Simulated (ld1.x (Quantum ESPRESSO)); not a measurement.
**O: generating and testing a TM potential**

Do these settings give a usable potential? It is generated, then checked for transferability, scattering, ghosts and hardness.

Method: ld1.x (Quantum ESPRESSO) 7.5, PBEsol, scalar-relativistic.

## Step 1: Starting point

Typed settings, in words:

```json
{"element": "oxygen (O, Z = 8)", "type": "norm-conserving Troullier–Martins (Kleinman–Bylander form)", "frozen core": "[He]", "valence charge": "6", "reference configuration": "2s2 2p4", "partial waves": "2s (bound): rc 0.95 bohr; 2p (bound): rc 1.65 bohr; 3d channel at 0.1 Ry: rc 1.50 bohr", "local potential": "the d channel", "core correction": "Bessel-smoothed model core, default radius (core density twice the valence density)"}
```

## Step 2: The generation run

File O.in:

```
 &input
   title='O', zed=8., rel=1, dft='PBESOL', iswitch=3,
   config='[He] 2s2 2p4 3d-2',
   nld=3, rlderiv=1.80, eminld=-4.0, emaxld=5.0, deld=0.02
 /
 &inputp
   pseudotype=2, tm=.true., lloc=2,
   nlcc=.true., new_core_ps=.true.,
   file_pseudopw='O.UPF', file_wfcaegen='ae.wfc', file_wfcncgen='nc.wfc', file_beta='beta', file_chi='chi'
 /
3
2S  1  0   2.00   0.00  0.95  0.95  0.0
2P  2  1   4.00   0.00  1.65  1.65  0.0
3D  3  2  -2.00   0.10  1.50  1.50  0.0
 &test
   configts(1)='2s2 2p4'
 /
```

On the command line:

```bash
$ ld1.x < O.in > O.out
```

What the program wrote to O.out (without the banner and most projector matrices):

```text
     Program LD1 v.7.5
     --------------------------- All-electron run ----------------------------

     O
     scalar relativistic calculation

     atomic number is  8.00
     dft =PBESOL   lsd =0 sic =0 latt =0  beta=0.20 tr2=1.0E-14
     Exchange-correlation= PBESOL
                           (   1   4  10   8   0   0   0)
     mesh =1095 r(mesh) =  99.04343 a.u. xmin = -7.00 dx = 0.01250
     1 Ry =  13.60569312 eV, c = 137.03599908

     n l     nl                  e(Ry)          e(Ha)          e(eV)
     1 0     1S 1( 2.00)       -37.6881       -18.8440      -512.7722
     2 0     2S 1( 2.00)        -1.7499        -0.8749       -23.8085
     2 1     2P 1( 4.00)        -0.6596        -0.3298        -8.9741

     final scf error:  7.2E-15 reached in  21 iterations

     Etot =    -149.497955 Ry,     -74.748978 Ha,   -2034.023303 eV

     Ekin =     149.220136 Ry,      74.610068 Ha,    2030.243383 eV
     Encl =    -355.466522 Ry,    -177.733261 Ha,   -4836.368412 eV
     Eh   =      72.766102 Ry,      36.383051 Ha,     990.033250 eV
     Exc  =     -16.017671 Ry,      -8.008836 Ha,    -217.931523 eV

     normalization and overlap integrals

     s(1S/1S) =  1.000000  <r> =   0.1999  <r2> =    0.0540  r(max) =   0.1298
     s(2S/2S) =  1.000000  <r> =   1.1424  <r2> =    1.5888  r(max) =   0.8677
     s(2P/2P) =  1.000000  <r> =   1.2653  <r2> =    2.1329  r(max) =   0.8151

     ------------------------ End of All-electron run ------------------------

     --------------------- Generating NC pseudopotential ---------------------

      Generating local pot.: lloc=2, matching radius rcloc =   1.5000

      Computing core charge for nlcc:

       r > 0.34 : true rho core
      Core charge pseudized with two Bessel functions
      Integrated core pseudo-charge :   1.36

      Wfc   2S  rcut= 0.947  Using Troullier-Martins method

      Wfc   2P  rcut= 1.641  Using Troullier-Martins method

     ------------------- End of pseudopotential generation -------------------

     [... the all-electron block is printed once more ...]


     Computing logarithmic derivative in   1.80278
     Computing logarithmic derivative in   1.80278
     Computing the partial wave expansion
     R is outside the sphere for l=    0 j= 0.00
     R is outside the sphere for l=    1 j= 0.00
       no projector for channel:   2

     ---------------------- Testing the pseudopotential ----------------------

     O
     scalar relativistic calculation

     atomic number is  8.00   valence charge is  6.00
     dft =PBESOL   lsd =0 sic =0 latt =0  beta=0.20 tr2=1.0E-14
     mesh =1095 r(mesh) =  99.04343 xmin = -7.00 dx = 0.01250

     n l     nl             e AE (Ry)        e PS (Ry)    De AE-PS (Ry)
     1 0     2S   1( 2.00)       -1.74989       -1.74992        0.00003
     2 1     2P   1( 4.00)       -0.65958       -0.65958        0.00000

     eps = 3.5E-15  iter =  4

     Etot =    -149.497955 Ry,     -74.748978 Ha,   -2034.023303 eV
     Etotps =   -35.579846 Ry,     -17.789923 Ha,    -484.088462 eV

     Ekin =      20.212818 Ry,      10.106409 Ha,     275.009394 eV
     Encl =     -70.102542 Ry,     -35.051271 Ha,    -953.793678 eV
     Ehrt =      26.907567 Ry,      13.453783 Ha,     366.096098 eV
     Ecxc =     -10.964720 Ry,      -5.482360 Ha,    -149.182621 eV
     (Ecc =      -4.377275 Ry,      -2.188637 Ha,     -59.555860 eV)
     Epseu=      -1.632968 Ry,      -0.816484 Ha,     -22.217656 eV

     ---------------------- End of pseudopotential test ----------------------
```

It took 0.75 s on 1 thread of Neoverse-V1, shared host. This counts the later configuration tests of the new file too.

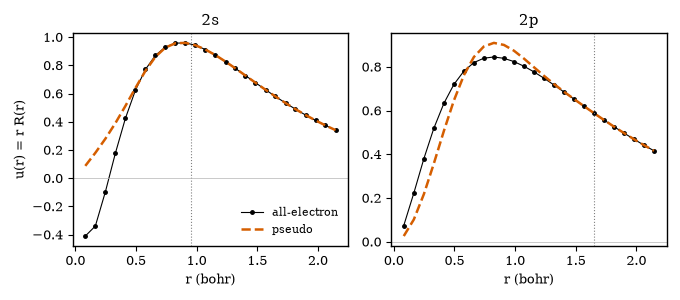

Bound waves of the atom and their pseudo partners (2s, 2p), with the matching radii dotted. The curves join 26 sampled radii.

## Step 3: Transferability test

File O.test.in:

```
 &input
   title='O', zed=8., rel=1, dft='PBESOL', iswitch=2,
   config='[He] 2s2 2p4 3d-2'
 /
 &test
   file_pseudo='O.UPF', nconf=8,
   configts(1)='2s2 2p4',
   configts(2)='2s2 2p3',
   configts(3)='2s2 2p2',
   configts(4)='2s2 2p1',
   configts(5)='2s2 2p4.3',
   configts(6)='2s2 2p3.5',
   configts(7)='2s2 2p0',
   configts(8)='2s1 2p4'
 /
```

On the command line:

```bash
$ ld1.x < O.test.in > O.test.out
```

O.test.out, the pseudopotential blocks:

```text
     ---------------------- Testing the pseudopotential ----------------------

     O
     scalar relativistic calculation

     atomic number is  8.00   valence charge is  6.00
     dft =PBESOL   lsd =0 sic =0 latt =0  beta=0.20 tr2=1.0E-14
     mesh =1095 r(mesh) =  99.04343 xmin = -7.00 dx = 0.01250

     n l     nl             e AE (Ry)        e PS (Ry)    De AE-PS (Ry)
     1 0     2S   1( 2.00)       -1.74989       -1.74992        0.00003
     2 1     2P   1( 4.00)       -0.65958       -0.65958        0.00000

     eps = 2.8E-16  iter =  6

     Etot =    -149.497955 Ry,     -74.748978 Ha,   -2034.023303 eV
     Etotps =   -35.579846 Ry,     -17.789923 Ha,    -484.088470 eV

     Ekin =      20.212817 Ry,      10.106408 Ha,     275.009380 eV
     Encl =     -70.102542 Ry,     -35.051271 Ha,    -953.793671 eV
     Ehrt =      26.907567 Ry,      13.453783 Ha,     366.096095 eV
     Ecxc =     -10.964720 Ry,      -5.482360 Ha,    -149.182620 eV
     (Ecc =      -4.377275 Ry,      -2.188637 Ha,     -59.555860 eV)
     Epseu=      -1.632968 Ry,      -0.816484 Ha,     -22.217655 eV

     ---------------------- End of pseudopotential test ----------------------

     ---------------------- Testing the pseudopotential ----------------------

     O
     scalar relativistic calculation

     atomic number is  8.00   valence charge is  6.00
     dft =PBESOL   lsd =0 sic =0 latt =0  beta=0.20 tr2=1.0E-14
     mesh =1095 r(mesh) =  99.04343 xmin = -7.00 dx = 0.01250

     n l     nl             e AE (Ry)        e PS (Ry)    De AE-PS (Ry)
     1 0     2S   1( 2.00)       -2.90197       -2.90317        0.00119
     2 1     2P   1( 3.00)       -1.79058       -1.78442       -0.00616  !

     eps = 9.8E-15  iter =  7

     Etot =    -148.295550 Ry,     -74.147775 Ha,   -2017.663744 eV
     Etotps =   -34.379413 Ry,     -17.189706 Ha,    -467.755737 eV
     dEtot_ae =       1.202405 Ry
     dEtot_ps =       1.200434 Ry,   Delta E=       0.001972 Ry

     Ekin =      18.327778 Ry,       9.163889 Ha,     249.362121 eV
     Encl =     -61.996118 Ry,     -30.998059 Ha,    -843.500158 eV
     Ehrt =      20.407058 Ry,      10.203529 Ha,     277.652175 eV
     Ecxc =     -10.068471 Ry,      -5.034236 Ha,    -136.988528 eV
     (Ecc =      -4.377275 Ry,      -2.188637 Ha,     -59.555860 eV)
     Epseu=      -1.049660 Ry,      -0.524830 Ha,     -14.281346 eV

     ---------------------- End of pseudopotential test ----------------------

     ---------------------- Testing the pseudopotential ----------------------

     O
     scalar relativistic calculation

     atomic number is  8.00   valence charge is  6.00
     dft =PBESOL   lsd =0 sic =0 latt =0  beta=0.20 tr2=1.0E-14
     mesh =1095 r(mesh) =  99.04343 xmin = -7.00 dx = 0.01250

     n l     nl             e AE (Ry)        e PS (Ry)    De AE-PS (Ry)
     1 0     2S   1( 2.00)       -4.27257       -4.26597       -0.00660  !
     2 1     2P   1( 2.00)       -3.16857       -3.13580       -0.03277  !

     eps = 4.6E-16  iter =  7

     Etot =    -145.834981 Ry,     -72.917491 Ha,   -1984.186004 eV
     Etotps =   -31.935810 Ry,     -15.967905 Ha,    -434.508835 eV
     dEtot_ae =       3.662974 Ry
     dEtot_ps =       3.644036 Ry,   Delta E=       0.018938 Ry

     Ekin =      15.100639 Ry,       7.550319 Ha,     205.454657 eV
     Encl =     -51.974652 Ry,     -25.987326 Ha,    -707.151169 eV
     Ehrt =      13.985411 Ry,       6.992706 Ha,     190.281213 eV
     Ecxc =      -8.976049 Ry,      -4.488025 Ha,    -122.125373 eV
     (Ecc =      -4.377275 Ry,      -2.188637 Ha,     -59.555860 eV)
     Epseu=      -0.071159 Ry,      -0.035579 Ha,      -0.968164 eV

     ---------------------- End of pseudopotential test ----------------------

     ---------------------- Testing the pseudopotential ----------------------

     O
     scalar relativistic calculation

     atomic number is  8.00   valence charge is  6.00
     dft =PBESOL   lsd =0 sic =0 latt =0  beta=0.20 tr2=1.0E-14
     mesh =1095 r(mesh) =  99.04343 xmin = -7.00 dx = 0.01250

     n l     nl             e AE (Ry)        e PS (Ry)    De AE-PS (Ry)
     1 0     2S   1( 2.00)       -5.82339       -5.78902       -0.03438  !
     2 1     2P   1( 1.00)       -4.75965       -4.66219       -0.09746  !

     eps = 4.4E-15  iter =  7

     Etot =    -141.887600 Ry,     -70.943800 Ha,   -1930.479141 eV
     Etotps =   -28.049468 Ry,     -14.024734 Ha,    -381.632456 eV
     dEtot_ae =       7.610356 Ry
     dEtot_ps =       7.530378 Ry,   Delta E=       0.079977 Ry

     Ekin =      10.539653 Ry,       5.269826 Ha,     143.399280 eV
     Encl =     -40.429976 Ry,     -20.214988 Ha,    -550.077853 eV
     Ehrt =       8.300461 Ry,       4.150231 Ha,     112.933529 eV
     Ecxc =      -7.770186 Ry,      -3.885093 Ha,    -105.718760 eV
     (Ecc =      -4.377275 Ry,      -2.188637 Ha,     -59.555860 eV)
     Epseu=       1.310580 Ry,       0.655290 Ha,      17.831347 eV

     ---------------------- End of pseudopotential test ----------------------

     ---------------------- Testing the pseudopotential ----------------------

     O
     scalar relativistic calculation

     atomic number is  8.00   valence charge is  6.00
     dft =PBESOL   lsd =0 sic =0 latt =0  beta=0.20 tr2=1.0E-14
     mesh =1095 r(mesh) =  99.04343 xmin = -7.00 dx = 0.01250

     n l     nl             e AE (Ry)        e PS (Ry)    De AE-PS (Ry)
     1 0     2S   1( 2.00)       -1.45769       -1.45699       -0.00070
     2 1     2P   1( 4.30)       -0.37777       -0.37787        0.00010

     eps = 6.3E-15  iter =  9

     Etot =    -149.652787 Ry,     -74.826394 Ha,   -2036.129901 eV
     Etotps =   -35.734715 Ry,     -17.867358 Ha,    -486.195568 eV
     dEtot_ae =      -0.154832 Ry
     dEtot_ps =      -0.154869 Ry,   Delta E=       0.000037 Ry

     Ekin =      20.521562 Ry,      10.260781 Ha,     279.210074 eV
     Encl =     -72.072930 Ry,     -36.036465 Ha,    -980.602170 eV
     Ehrt =      28.729256 Ry,      14.364628 Ha,     390.881446 eV
     Ecxc =     -11.179424 Ry,      -5.589712 Ha,    -152.103815 eV
     (Ecc =      -4.377275 Ry,      -2.188637 Ha,     -59.555860 eV)
     Epseu=      -1.733179 Ry,      -0.866590 Ha,     -23.581103 eV

     ---------------------- End of pseudopotential test ----------------------

     ---------------------- Testing the pseudopotential ----------------------

     O
     scalar relativistic calculation

     atomic number is  8.00   valence charge is  6.00
     dft =PBESOL   lsd =0 sic =0 latt =0  beta=0.20 tr2=1.0E-14
     mesh =1095 r(mesh) =  99.04343 xmin = -7.00 dx = 0.01250

     n l     nl             e AE (Ry)        e PS (Ry)    De AE-PS (Ry)
     1 0     2S   1( 2.00)       -2.29511       -2.29624        0.00113
     2 1     2P   1( 3.50)       -1.19118       -1.18967       -0.00151

     eps = 8.9E-15  iter =  8

     Etot =    -149.038299 Ry,     -74.519149 Ha,   -2027.769359 eV
     Etotps =   -35.120446 Ry,     -17.560223 Ha,    -477.838012 eV
     dEtot_ae =       0.459656 Ry
     dEtot_ps =       0.459400 Ry,   Delta E=       0.000256 Ry

     Ekin =      19.436522 Ry,       9.718261 Ha,     264.447352 eV
     Encl =     -66.319852 Ry,     -33.159926 Ha,    -902.327554 eV
     Ehrt =      23.699604 Ry,      11.849802 Ha,     322.449543 eV
     Ecxc =     -10.546998 Ry,      -5.273499 Ha,    -143.499220 eV
     (Ecc =      -4.377275 Ry,      -2.188637 Ha,     -59.555860 eV)
     Epseu=      -1.389722 Ry,      -0.694861 Ha,     -18.908134 eV

     ---------------------- End of pseudopotential test ----------------------

     ---------------------- Testing the pseudopotential ----------------------

     O
     scalar relativistic calculation

     atomic number is  8.00   valence charge is  6.00
     dft =PBESOL   lsd =0 sic =0 latt =0  beta=0.20 tr2=1.0E-14
     mesh =1095 r(mesh) =  99.04343 xmin = -7.00 dx = 0.01250

     n l     nl             e AE (Ry)        e PS (Ry)    De AE-PS (Ry)
     1 0     2S   1( 2.00)       -7.52500       -7.42984       -0.09516  !
     2 1     2P   1( 0.00)       -6.53515       -6.31572       -0.21943  !

     eps = 8.4E-15  iter =  8

     Etot =    -136.254310 Ry,     -68.127155 Ha,   -1853.834330 eV
     Etotps =   -22.568831 Ry,     -11.284415 Ha,    -307.064582 eV
     dEtot_ae =      13.243645 Ry
     dEtot_ps =      13.011016 Ry,   Delta E=       0.232629 Ry

     Ekin =       4.703520 Ry,       2.351760 Ha,      63.994654 eV
     Encl =     -27.662797 Ry,     -13.831399 Ha,    -376.371532 eV
     Ehrt =       3.837968 Ry,       1.918984 Ha,      52.218219 eV
     Ecxc =      -6.532413 Ry,      -3.266206 Ha,     -88.878006 eV
     (Ecc =      -4.377275 Ry,      -2.188637 Ha,     -59.555860 eV)
     Epseu=       3.084891 Ry,       1.542446 Ha,      41.972082 eV

     ---------------------- End of pseudopotential test ----------------------

     ---------------------- Testing the pseudopotential ----------------------

     O
     scalar relativistic calculation

     atomic number is  8.00   valence charge is  6.00
     dft =PBESOL   lsd =0 sic =0 latt =0  beta=0.20 tr2=1.0E-14
     mesh =1095 r(mesh) =  99.04343 xmin = -7.00 dx = 0.01250

     n l     nl             e AE (Ry)        e PS (Ry)    De AE-PS (Ry)
     1 0     2S   1( 1.00)       -2.91279       -2.92269        0.00990  !
     2 1     2P   1( 4.00)       -1.79903       -1.80394        0.00491

     eps = 7.3E-15  iter = 12

     Etot =    -147.182954 Ry,     -73.591477 Ha,   -2002.526110 eV
     Etotps =   -33.260661 Ry,     -16.630330 Ha,    -452.534345 eV
     dEtot_ae =       2.315001 Ry
     dEtot_ps =       2.319185 Ry,   Delta E=      -0.004184 Ry

     Ekin =      21.575421 Ry,      10.787711 Ha,     293.548560 eV
     Encl =     -61.891715 Ry,     -30.945858 Ha,    -842.079686 eV
     Ehrt =      20.305402 Ry,      10.152701 Ha,     276.269069 eV
     Ecxc =     -10.027997 Ry,      -5.013999 Ha,    -136.437856 eV
     (Ecc =      -4.377275 Ry,      -2.188637 Ha,     -59.555860 eV)
     Epseu=      -3.221771 Ry,      -1.610886 Ha,     -43.834432 eV

     ---------------------- End of pseudopotential test ----------------------
```

The tests as a table, with energies relative to 2s2 2p4.

| valence configuration | charge | ΔE all-electron (eV) | error AE − PS (meV) |
| --- | --- | --- | --- |
| 2s2 2p3 | +1 | 16.360 | +27 |
| 2s2 2p2 | +2 | 49.837 | +258 |
| 2s2 2p1 | +3 | 103.544 | +1088 |
| 2s2 2p4.3 | -0.3 | -2.107 | +0.5 |
| 2s2 2p3.5 | +0.5 | 6.254 | +3.5 |
| 2s2 2p0 | +4 | 180.189 | +3165 |
| 2s1 2p4 | +1 | 31.497 | -57 |

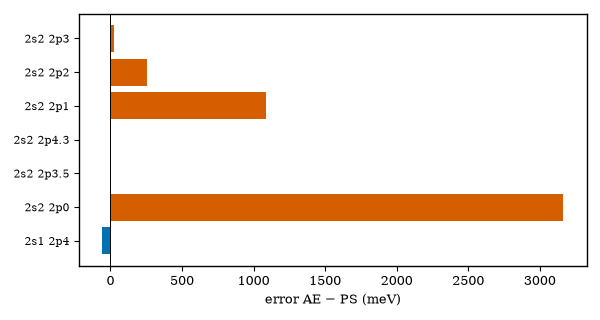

Error of the potential in each test configuration.

## Step 4: Logarithmic derivatives

Taken from the files of the generation run. The phase is arctan(r·u′/u) with u = r·R, unwrapped, with energies in Ry. A pole is an energy at which the radial function vanishes at the test radius. The pseudo phase is shifted by a multiple of π to meet the all-electron one at the reference energy. Levels narrower than the energy grid can be missing from the poles. The last column is the largest difference on the grid between −1 and +1 Ry.

| channel | radius (bohr) | reference (Ry) | poles AE | poles PS | window around the reference with phases within 0.05 rad (Ry) | largest difference near zero (rad) |
| --- | --- | --- | --- | --- | --- | --- |
| s | 1.80 | -1.75 | -0.93 | -0.94 | below 3.2 | 0.003 |
| p | 1.80 | -0.66 | 0.18 | 0.19 | below 2.9 | 0.005 |
| d | 1.80 | 0.10 | none | none | the whole range | 0.000 |

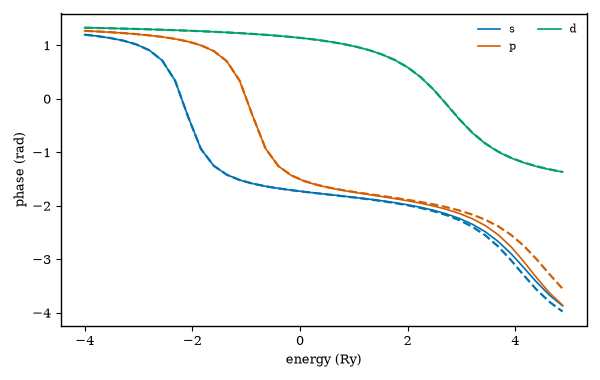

All-electron (solid) and pseudo (dashed) phases against energy.

## Step 5: Cutoff and ghost test in a Bessel basis

A separate test, outside the generator: the pseudo-atom's Hamiltonian at the reference potential is diagonalised in spherical Bessel functions j_l(qr) that vanish at 20 bohr, with q² up to the cutoff.

All-electron valence levels (Ry): 2s -1.7499, 2p -0.6596. The lowest levels of each channel (Ry) by cutoff; the last column sums, over occupied levels, occupation times the distance from the level at 400 Ry. A positive value at high cutoff is not a bound level.

```csv
cutoff (Ry),s #1,p #1,d #1,f #1,Σ f·Δε (mRy)
8,-1.6124,-0.0669,0.0794,0.1207,2646.0
21,-1.6451,-0.4101,0.0794,0.1207,1207.6
40,-1.7185,-0.6423,0.0794,0.1207,132.1
70,-1.7464,-0.6593,0.0794,0.1207,8.2
110,-1.7474,-0.6596,0.0794,0.1207,5.0
160,-1.7496,-0.6596,0.0794,0.1207,0.5
200,-1.7498,-0.6596,0.0794,0.1207,0.2
400,-1.7499,-0.6596,0.0794,0.1207,0.0
```

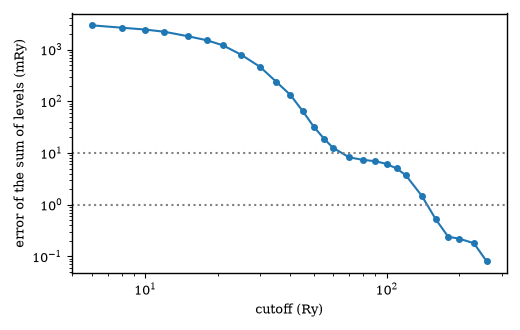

Occupation-weighted error of the valence levels against the cutoff; the dotted lines mark 10 and 1 mRy.

The sum stays within 10 mRy from 70 Ry and within 1 mRy from 160 Ry. The sum leaves out empty levels, which can need more. Ghost test: no level below the all-electron spectrum of its channel (s, p, d, f tested).

## Step 6: Results

```
                                                quantity                   value
               cutoffs for 10 and 1 mRy, occupied levels        70 Ry and 160 Ry
                                            bound ghosts              none found
                            largest test error (AE − PS)  +3165 meV, for 2s2 2p0
largest phase difference near zero energy, channels read               0.005 rad
```

What this shows: By total energies transferability is poor: the largest error is 3165 meV on 180.2 eV, for 2s2 2p0. That test lies far up in energy; among those under 40 eV, nearer to bonding, the largest error is 57 meV. The potential is of middling hardness: the looser tolerance needs 70 Ry. The slowest occupied level is 2s: taken alone it needs 140 Ry to come within 1 mRy, against 55 Ry for 2p. The Bessel-basis test finds no level below the valence levels. Near zero energy the phases of the channels with partial waves agree within 0.005 rad.
